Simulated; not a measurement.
# Is Cu-Os-Cu stack of (100) layers a stable metal?, part 2 of 3

Question: is the lattice of Cu-Os-Cu stack of (100) layers stable, and if so, what are its coupling constant and resistivity?

DFT PBE, scalar-relativistic, plane waves, PAW; PAW set soft_1.

So far: Starting point; Rough relaxation; Relaxation.

## (4) Relaxing tightly for phonons

Residual forces and stress shift phonon frequencies, so the cell is relaxed again, with tight thresholds and the mesh and smearing of this input.

Input file input.yaml:

```yaml
crystal:
  lattice:
    - [2.5646984693, 0.0, 0.0]
    - [0.0, 2.5646984693, 0.0]
    - [0.0, 0.0, 31.4635181842]
  atoms:
    - { symbol: Cu, position: [0.0, 0.0, 0.1741752802] }
    - { symbol: Os, position: [0.5, 0.5, 0.2356977359] }
    - { symbol: Cu, position: [0.0, 0.0, 0.2972201916] }
  periodic: [true, true, false]
kpoints:
  mp_grid: { grid: [12, 12, 1] }
hamiltonian:
  xc: pbe
  pseudopotentials: { kind: paw, paw: { folder: soft_1 } }
scf:
  occupations: { method: methfessel_paxton, width: 0.2 }
output:
  forces: true
  stress: true
  eigenvalues: true
relax:
  adjacent_minimum: "off"
  f_tol: 0.001
  max_steps: 60
  cell: { stress_2d_tol: 0.002 }
```

Launch:

```sh
$ dft run input.yaml --threads 4 --pin off --max-ram 12288MiB --backend cpu --events-out ev --progress --plain --runs-dir out
```

Numbers of over 12 decimals in the logs are rounded to 6 here.

Log:

```text
[the first part of the log is left out]
  E_vxc        = -420.144412  (∫ρ·V_xc dr)
  E_paw        = -12679.756840  (= ΣΔE_a)
  E_vpaw       = -1736.872934  (= ΣTr[D̂ρ^β])
  E_aug_tail   = 0.002394  (compensation charges beyond the density's cutoff)
  E_ewald      = 111547.488175
  E_smearing   = -0.005293  (= −TS)
  E_closure    = -0.000000  (closes the sum)
  Σ components = -24633.937105   (vs F -24633.937105, Δ=0.00e0)
--- Forces (eV/Å), atoms counted from 1 ---
  atom   1  Cu     0.00000000     0.00000000    -0.00047162
[...]
-0.001423      -0.000000       0.000000
       -0.000000      -0.001423       0.000000
        0.000000       0.000000      -0.000000
  P = ½ c Tr σ = -0.0014 N/m
--- Band table (eV; the first three rows and the last of 28) ---
[...]
--- Relaxed structure (3 steps of the walk, 3 accepted, 1 SCFs on fresh bases) ---
[...]
cell:  # Å, volume = 206.9110 Å³
    - [2.564414, 0, 0]
    - [0, 2.564414, 0]
    - [0, 0, 31.4635181842]
  atoms:
    - { symbol: Cu, position: [0, 0, 0.174176] }
    - { symbol: Os, position: [0.500000, 0.500000, 0.235698] }
    - { symbol: Cu, position: [0, 0, 0.297220] }
```

Wall time 15 s (4 threads of Arm Neoverse V2, shared host); peak memory 0.61 GiB.

Little changed from the start: no atom moved by 0.005 Å and no cell edge by 0.1 %.

## (5) Lattice stability: q 2×2×1, k 6×6×1

Before any scattering is computed, the phonons show whether the structure is a minimum.

Input file input.yaml:

```yaml
crystal:
  lattice:
    - [2.5644139365, 0.0, 0.0]
    - [0.0, 2.5644139365, 0.0]
    - [0.0, 0.0, 31.4635181842]
  atoms:
    - { symbol: Cu, position: [0.0, 0.0, 0.1741756883] }
    - { symbol: Os, position: [0.5, 0.5, 0.2356977359] }
    - { symbol: Cu, position: [0.0, 0.0, 0.2972197835] }
  periodic: [true, true, false]
kpoints:
  mp_grid: { grid: [6, 6, 1] }
hamiltonian:
  xc: pbe
  pseudopotentials: { kind: paw, paw: { folder: soft_1 } }
scf:
  occupations: { method: methfessel_paxton, width: 0.2 }
output:
  eigenvalues: true
phonons:
  method: dfpt
  qmesh: [2, 2, 1]
  temperatures: { t_max: 1000, t_step: 50 }
  qpath:
    path: [[0.0, 0.0, 0.0], [0.0, 0.5, 0.0], [0.5, 0.5, 0.0], [0.0, 0.0, 0.0]]
    npoints: 10
```

Log:

```text
Warning: crystal.symmetry: narrowed to the stabiliser of the run's FFT grids — unitary ops 16 → 8. A phonons.method: dfpt run fills in the rows of the dynamical matrix that it does not solve by its symmetry operations, which is exact only for operations that map its FFT grids onto themselves: filled in by any other, the frequencies could depend on the order in which like atoms are typed, or, by more than the grids' own error, on where the crystal sits among the grids' points. Excluded: 8 operations. The run can therefore solve more perturbations, solve them on more k-points, or both, and cost more. [rest of the remark cut]
[...]
Crystal: 3 atoms, lattice volume = 206.911 Å³
Basis set: ecut = 420 eV, 4077 PW (Γ), exchange–correlation on 36×36×432 points (8 copies of the dense FFT grid, shifted against one another)
Bands: 33, of which v1, the nominal top of the filled ones, is band 27 counted from 1 (26 counted from 0)
Symmetry: 16 space group operations
k-points: 10 of 36 (irreducible under 8 space group operations)
[...]
SCF iter   1: F=—  HF=-24638.510098 eV  |F-HF|=—  |Δ(HF+E_count)|=         —  Δρ=1.77e-1  dr2=7.40e1  ethr=3.10e-3  ⟨swp⟩=14.4  Hψ=2487  notcnv=0
[...]
SCF iter  18: F=-24633.702614 eV  HF=-24633.702614 eV  |F-HF|=9.75e-10  |Δ(HF+E_count)|=   1.59e-9  S|Δr|=    0.00e0  Δρ=6.48e-8  dr2=3.69e-12  ethr=1.00e-12  ⟨swp⟩=25.4  Hψ=2709  notcnv=0
SCF 1 converged in 18 iterations: F = -24633.702614 eV  dr2 = 3.69e-12
[...]
phonons: the bands overlap, so this run is a metal and interpolates without the dipole-dipole term. If the crystal is really an insulator or semiconductor, its LO-TO splitting is missing
NSCF: frozen V_eff on 10 k-points
WARN: eigensolver did not converge (k=2): 1 band(s) unlocked after 2 eigensolves, warm-restarted (20 sweeps on the last) at ethr=2.75e-12 eV (storage-precision floor; scheduled 1.00e-12 eV) (lowest unlocked band 32, counted from 0; max residual 1.76e-3 eV among the unlocked bands, 1.76e-3 eV over every band; other slots of this pass that fall short are told together in one closing line; warning suppressed until the next SCF loop or pass starts)
WARN: eigensolver did not converge in 4 slots of this pass, the one above among them; of largest residual over every band (k=2): 1 band(s) unlocked (lowest unlocked band 32, counted from 0; max residual 1.76e-3 eV among the unlocked bands, 1.76e-3 eV over every band); of lowest unlocked band (k=2): band 32
[...]
DFPT response loops at q = (0, 0, 0) (fractional): preconditioner auto → none (partly filled bands, converged f_vac=0.761); β = 0.50; Broyden in place of MSR1
[...]
SCF converged after 18 iterations
Stability not checked: this state was not tested for a lower state beside it, because cold or Methfessel-Paxton smearing, or corrected tetrahedra, fill the levels in a way that the test cannot read (fill_not_monotonic; see scf.lower_state_search)
Free energy (F): -24633.702614 eV
[...]
Internal energy: -24633.668233 eV  (E = F + TS)
E sigma→0 (E₀):  -24633.694019 eV
Entropy (-TS):   -0.034381 eV (-11.460 meV/atom)
Fermi energy:    -4.667297 eV
Step filling:    the computed levels leave a gap of 0.0255 eV = 0.1 smearing widths at the electron count; against every level under it full and every level over it empty, smearing changes F+E_penalty+E_count by -20.917 meV and its σ→0 estimate by -12.321 meV
[...]
--- Band table (eV; the first three rows and the last of 10) ---
  k-point 0: bands = [... 23 lower, -6.7767, -6.4252, -6.4051, -5.2213, -4.0098, -4.0098, -3.8259, -2.4909, ... 2 higher]
  k-point 1: bands = [... 23 lower, -6.6887, -6.5721, -6.5697, -5.4342, -4.3653, -3.8917, -3.3941, -1.9012, ... 2 higher]
  k-point 2: bands = [... 23 lower, -6.8409, -6.7235, -5.5262, -5.5247, -4.7222, -3.6819, -2.6242, -0.1323, ... 2 higher]
  k-point 9: bands = [... 23 lower, -5.9714, -5.9712, -4.1673, -1.1016, -1.1016, -0.1346, 2.5164, 2.5164, ... 2 higher]
--- Phonons (Γ-DFPT): 6 representative perturbations + reference (Σ response iterations 33) ---
  ASR residual: 1.509e-4 → 0.000e0 eV/Å²; symmetrization residual: 9.948e-6 eV/Å²
  The last average, over the group as it would stand without the narrowing to the FFT grids, took up to 3.723e-6 eV/Å² of the zone centre's force constants
  ASR residual per site (eV/Å²): 4.15e-5 1.51e-4 4.58e-5
  Γ frequencies (cm⁻¹): 0.00 0.00 0.00 97.40 97.40 121.13 121.13 158.36 193.26
--- Phonons (arbitrary-q DFPT): 3 irreducible q on the 2×2×1 mesh ---
  q = [0.0000, 0.0000, 0.0000] (star 1, of the zone-centre solve; hermiticity 1.90e-6, symmetrization 4.10e-13, taken by the last average 3.56e-7): -0.00 0.00 0.00 97.40 97.40 121.13 121.13 158.36 193.26
  q = [0.0000, -0.5000, 0.0000] (star 2, 9 solved perturbations on 16 of 36 k-point pairs; hermiticity 4.35e-7, symmetrization 8.52e-10, taken by the last average 8.27e-8): -257.41 -218.65 -140.44 88.19 95.43 162.78 176.36 191.46 193.60
  q = [-0.5000, -0.5000, 0.0000] (star 1, 6 solved perturbations in 78 linear systems a pass and spin channel, the states on 16 of 36 k-point pairs; hermiticity 3.16e-7, symmetrization 7.14e-10, taken by the last average 7.18e-8): -346.74 -346.74 -277.13 154.59 161.80 176.91 176.91 188.20 188.20
  sum rule: each row above includes the acoustic sum rule's correction from the zone centre's row sums; it moved no ω² by more than (0.46 cm⁻¹)²
  mesh force constants: q→R imaginary residual 5.06e-18; ASR residual 1.509e-4 → 0.000e0 eV/Å²; symmetrization residual 1.421e-14 eV/Å²
  interpolated dispersion: 31 rows × 9 modes
  density of states and harmonic sums: on the 24×24×1 q-mesh, interpolated from the force constants of a 2×2×1 supercell (no non-analytic term)
  largest difference from the sums on the solved wave vectors: F 1.16e-2 eV, S 1.25e-5 and C_V 9.64e-6 eV/K
  zero-point energy: 0.056824 eV/cell   skipped modes (ω ≤ 0): 273, of them read as no rigid motion or as one in doubt: 270 (2.995e0 modes/cell left out, lowest -346.74 cm⁻¹)   left out of the sums: 3.33e-1 of the cell's modes: C_V's classical limit lies that fraction below 3 k_B per atom; for a crystal, a wire or a layer, F and S can be off by more, and a phonons.interpolated_qmesh denser along its periods is the remedy for the sampling
```

Run time: 68 s. Hardware: 4 threads; peak memory 0.86 GiB.

This step gave:

| Quantity | Value |
| --- | --- |
| share of imaginary modes in the plain interpolation between solved wavevectors | 0.3326 |
| highest frequency, solved or plainly interpolated | 193.6 cm⁻¹ |

Solved on the 2×2×1 mesh alone; all other wavevectors are interpolated. Phonon branches along the path, in cm⁻¹:

| point | branch 1 | branch 2 | branch 3 | branch 4 | branch 5 | branch 6 | branch 7 | branch 8 | branch 9 |
| --- | --- | --- | --- | --- | --- | --- | --- | --- | --- |
| Γ | 0 | 0 | 0 | 97 | 97 | 121 | 121 | 158 | 193 |
| X | -257 | -219 | -140 | 88 | 95 | 163 | 176 | 192 | 194 |
| M | -347 | -347 | -277 | 155 | 162 | 177 | 177 | 188 | 188 |
| Γ | 0 | 0 | 0 | 97 | 97 | 121 | 121 | 158 | 193 |

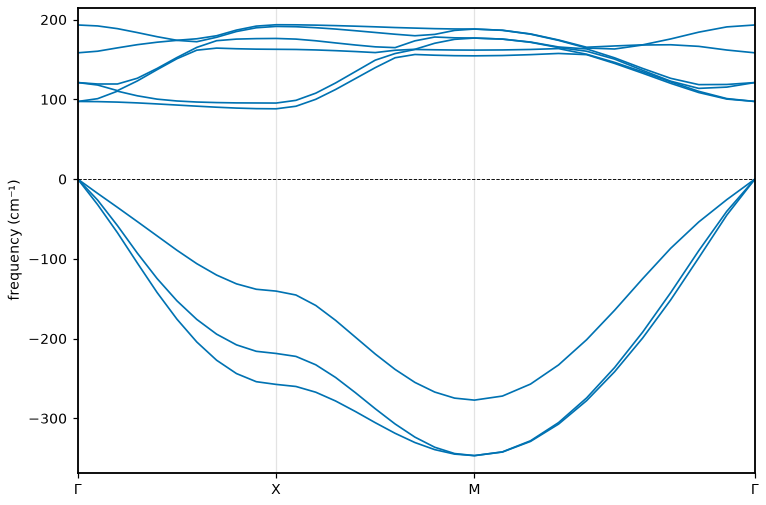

Phonon branches along the path.

Lowest modes at the softest wavevector of the mesh. The modes at q = (0.500, 0.500, 0.000) (shares of kinetic energy by element, %) (negative means imaginary):

| mode | frequency (cm⁻¹) | Cu % | Os % |
| --- | --- | --- | --- |
| 1 | -346.7 | 0 | 100 |
| 2 | -346.7 | 0 | 100 |
| 3 | -277.1 | 0 | 100 |
| 4 | 154.6 | 100 | 0 |
| 5 | 161.8 | 100 | 0 |
| 6 | 176.9 | 100 | 0 |

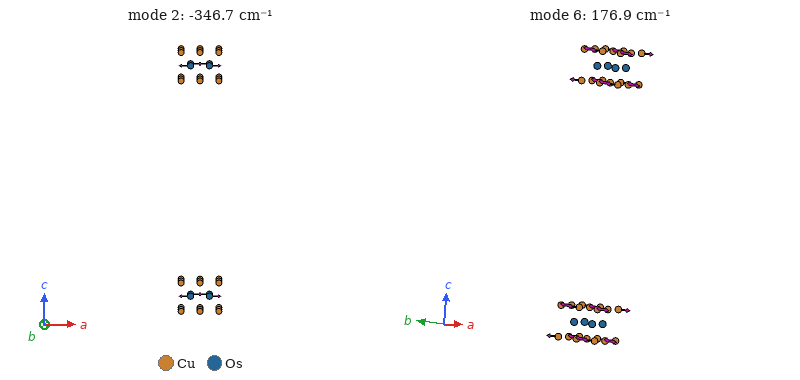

Displacement patterns of modes 2 and 6 at q = (0.500, 0.500, 0.000); arrows are exaggerated. 2×2×2 cells are drawn. Some periodic images of atoms are drawn too.

Among the solved wavevectors the lowest mode, translations apart, is -347 cm⁻¹, imaginary.

## (6) Lattice stability: q 3×3×1, k 9×9×1

An imaginary mode on so few k-points may come from the sampling, so the phonons are repeated with another q and k mesh.

input.yaml: that of step 5 with these lines changed.

```diff
@@ -11,3 +11,3 @@
 kpoints:
-  mp_grid: { grid: [6, 6, 1] }
+  mp_grid: { grid: [9, 9, 1] }
 hamiltonian:
@@ -21,3 +21,3 @@
   method: dfpt
-  qmesh: [2, 2, 1]
+  qmesh: [3, 3, 1]
   temperatures: { t_max: 1000, t_step: 50 }
```

Log:

```text
[...]
Crystal: 3 atoms, lattice volume = 206.911 Å³
Basis set: ecut = 420 eV, 4077 PW (Γ), exchange–correlation on 36×36×432 points (8 copies of the dense FFT grid, shifted against one another)
Bands: 33, of which v1, the nominal top of the filled ones, is band 27 counted from 1 (26 counted from 0)
Symmetry: 16 space group operations
k-points: 15 of 81 (irreducible under 8 space group operations)
[...]
SCF iter   1: F=—  HF=-24638.518304 eV  |F-HF|=—  |Δ(HF+E_count)|=         —  Δρ=1.74e-1  dr2=7.13e1  ethr=3.10e-3  ⟨swp⟩=15.0  Hψ=3728  notcnv=0
[...]
SCF iter  17: F=-24633.886818 eV  HF=-24633.886818 eV  |F-HF|=1.89e-10  |Δ(HF+E_count)|=  9.24e-10  S|Δr|=    0.00e0  Δρ=3.37e-8  dr2=1.74e-12  ethr=1.00e-12  ⟨swp⟩=18.7  Hψ=4258  notcnv=0
SCF 1 converged in 17 iterations: F = -24633.886818 eV  dr2 = 1.74e-12
[...]
SCF converged after 17 iterations
[...]
Free energy (F): -24633.886818 eV
[...]
Internal energy: -24633.878672 eV  (E = F + TS)
E sigma→0 (E₀):  -24633.884782 eV
Entropy (-TS):   -0.008146 eV (-2.715 meV/atom)
Fermi energy:    -4.785651 eV
[...]
--- Band table (eV; the first three rows and the last of 15) ---
  k-point 0: bands = [... 23 lower, -6.8627, -6.5127, -6.4923, -5.2805, -4.1240, -4.1240, -3.8824, -2.6299, ... 2 higher]
  k-point 1: bands = [... 23 lower, -6.8711, -6.5809, -6.5742, -5.1636, -4.8583, -4.0676, -3.0760, -2.6457, ... 2 higher]
  k-point 2: bands = [... 23 lower, -6.7471, -6.7452, -6.5815, -5.6861, -4.0225, -3.9360, -3.9107, -1.2985, ... 2 higher]
  k-point 14: bands = [... 23 lower, -6.1869, -5.9161, -4.4029, -1.9252, -1.8959, 0.1676, 0.9213, 2.6447, ... 2 higher]
[...]
ASR residual: 8.206e-5 → 0.000e0 eV/Å²; symmetrization residual: 2.133e-5 eV/Å²
[...]
ASR residual per site (eV/Å²): 9.97e-6 8.21e-5 1.99e-5
  Γ frequencies (cm⁻¹): 0.00 0.00 0.00 105.59 105.59 124.44 124.44 155.27 196.55
--- Phonons (arbitrary-q DFPT): 3 irreducible q on the 3×3×1 mesh ---
[...]
interpolated dispersion: 31 rows × 9 modes
[...]
```

It took 2.8 min on 4 threads; peak memory 1.5 GiB; 11 min of CPU time.

Numbers from this step:

| Quantity | Value |
| --- | --- |
| share of imaginary modes in the plain interpolation between solved wavevectors | 0.2217 |
| highest frequency, solved or plainly interpolated | 205.4 cm⁻¹ |

Solved on the 3×3×1 mesh alone; all other wavevectors are interpolated. The phonon branches at the labelled points (cm⁻¹):

| point | branch 1 | branch 2 | branch 3 | branch 4 | branch 5 | branch 6 | branch 7 | branch 8 | branch 9 |
| --- | --- | --- | --- | --- | --- | --- | --- | --- | --- |
| Γ | 0 | 0 | 0 | 106 | 106 | 124 | 124 | 155 | 197 |
| X | -129 | -122 | 85 | 93 | 100 | 163 | 183 | 194 | 205 |
| M | -122 | -122 | 127 | 164 | 173 | 191 | 191 | 194 | 194 |
| Γ | 0 | 0 | 0 | 106 | 106 | 124 | 124 | 155 | 197 |

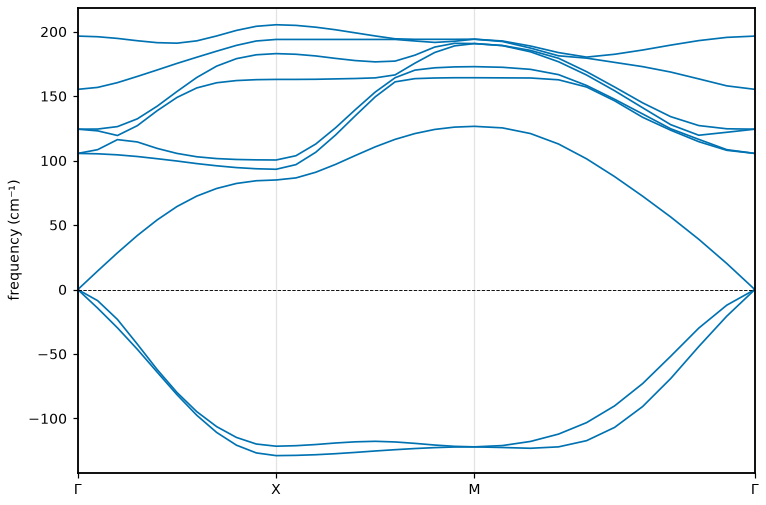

Phonon branches along the path.

Lowest modes at the softest wavevector of the mesh. The modes at q = (0.333, -0.333, 0.000) (shares of kinetic energy by element, %) (negative means imaginary):

| mode | frequency (cm⁻¹) | Cu % | Os % |
| --- | --- | --- | --- |
| 1 | -120.9 | 7 | 93 |
| 2 | -109.5 | 4 | 96 |
| 3 | 109.4 | 14 | 86 |
| 4 | 161.4 | 99 | 1 |
| 5 | 164.4 | 100 | 0 |
| 6 | 173.5 | 100 | 0 |

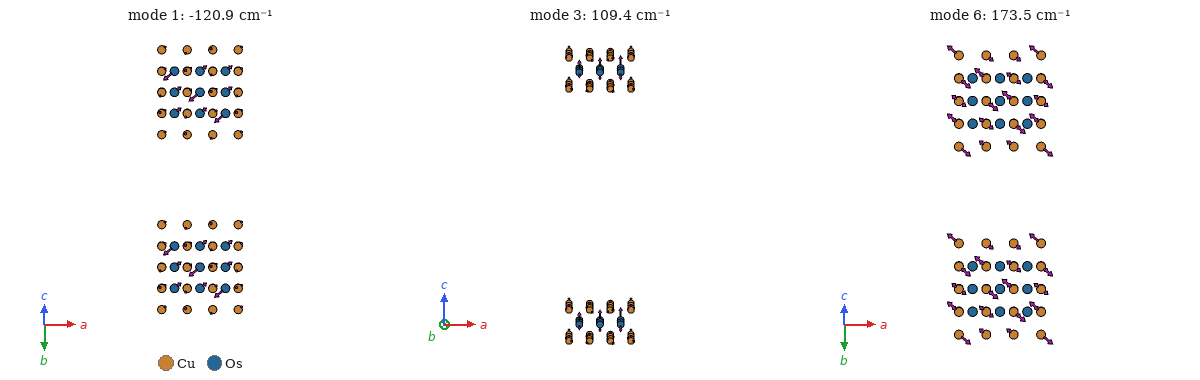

Displacement patterns of modes 1, 3 and 6 at q = (0.333, -0.333, 0.000); arrows are exaggerated. 3×3×2 cells are drawn. Some periodic images of atoms are drawn too.

The modes has structure finer than the step of the table below, so its rows give means over 20 cm⁻¹, whole bins alone (the curve runs from -138 to 221 cm⁻¹). Peaks (cm⁻¹: height): Cu 105.9: 0.0469, 124.0: 0.0464, 135.3: 0.0435, 148.9: 0.0449, 162.4: 0.114, 191.8: 0.110; Os -120.2: 0.0677, 85.6: 0.0176, 191.8: 0.0162.

Phonopy on the run's constants, 21x21x1 mesh, Gaussian sigma 2.6 cm⁻¹. The modes by wavenumber; means over each step; values in 1/cm⁻¹/cell:

| wavenumber (cm⁻¹) | Cu | Os |
| --- | --- | --- |
| -120 | 0.00339 | 0.0471 |
| -100 | 0.00179 | 0.0189 |
| -80 | 0.00124 | 0.0100 |
| -60 | 0.00111 | 0.00597 |
| -40 | 0.00122 | 0.00400 |
| -20 | 0.00114 | 0.00240 |
| 0 | 3.5e-4 | 5.6e-4 |
| 20 | 6.6e-4 | 0.00102 |
| 40 | 0.00130 | 0.00216 |
| 60 | 0.00228 | 0.00458 |
| 80 | 0.00380 | 0.0121 |
| 100 | 0.0285 | 0.0112 |
| 120 | 0.0360 | 0.0115 |
| 140 | 0.0324 | 0.00109 |
| 160 | 0.0682 | 0.00167 |
| 180 | 0.0749 | 0.00821 |
| 200 | 0.0416 | 0.00660 |

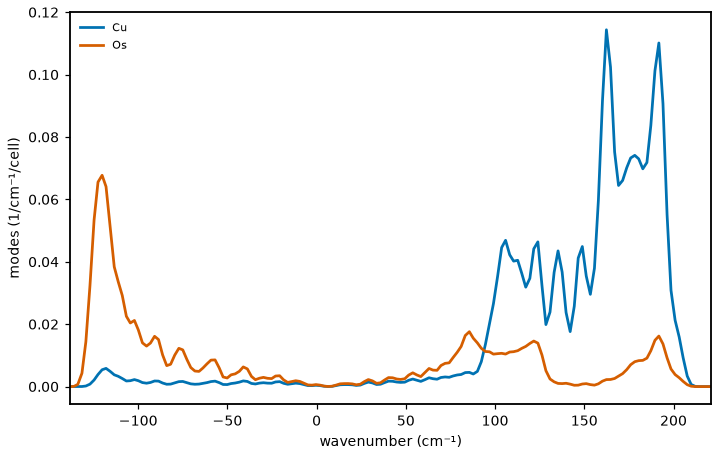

Modes against wavenumber.

No LO-TO term; unit eigenvectors of the mass-weighted matrix. Modes at Γ, with each element's share of the kinetic energy:

| mode | frequency (cm⁻¹) | symmetry | Cu % | Os % |
| --- | --- | --- | --- | --- |
| 1 | 0.0 | unnamed | 40 | 60 |
| 2 | 0.0 | unnamed | 40 | 60 |
| 3 | 0.0 | unnamed | 40 | 60 |
| 4 | 105.6 | Eg | 100 | 0 |
| 5 | 105.6 | Eg | 100 | 0 |
| 6 | 124.4 | Eu | 60 | 40 |
| 7 | 124.4 | Eu | 60 | 40 |
| 8 | 155.3 | A1g | 100 | 0 |
| 9 | 196.6 | A2u | 60 | 40 |

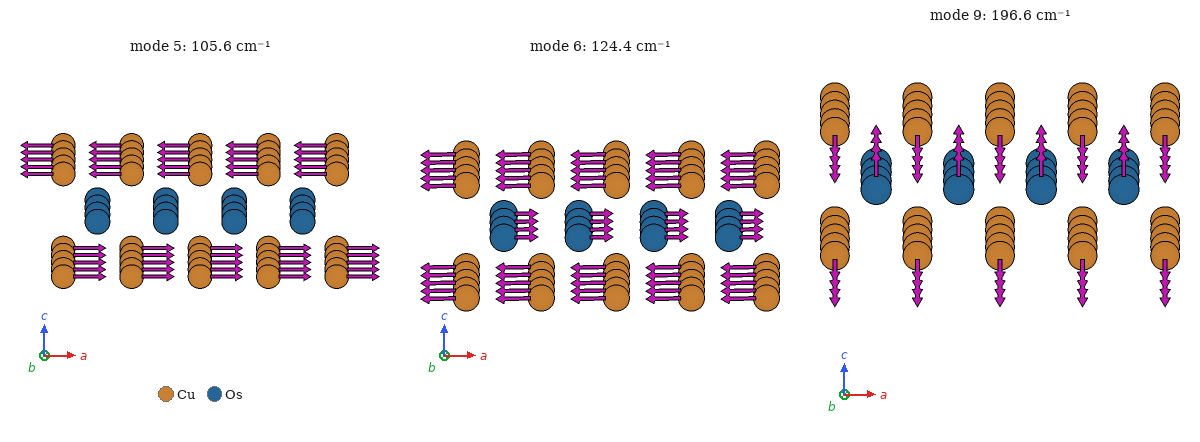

Displacement patterns of modes 5, 6 and 9 at Γ; arrows are exaggerated. 4×4×1 cells are drawn. Some periodic images of atoms are drawn too.

Among the solved wavevectors the lowest mode, translations apart, is -121 cm⁻¹, imaginary.

[end of part 2 of 3]

[Logs are printed without paths, hosts, clocks, repeated set-up lines and the standing remarks that a program may print on its own settings, such as how far it seeks lower states.]

[Hosts, paths, dates, database ids (printed as entryN), source tags and the programs' standing remarks are cut or masked in the printed files.]
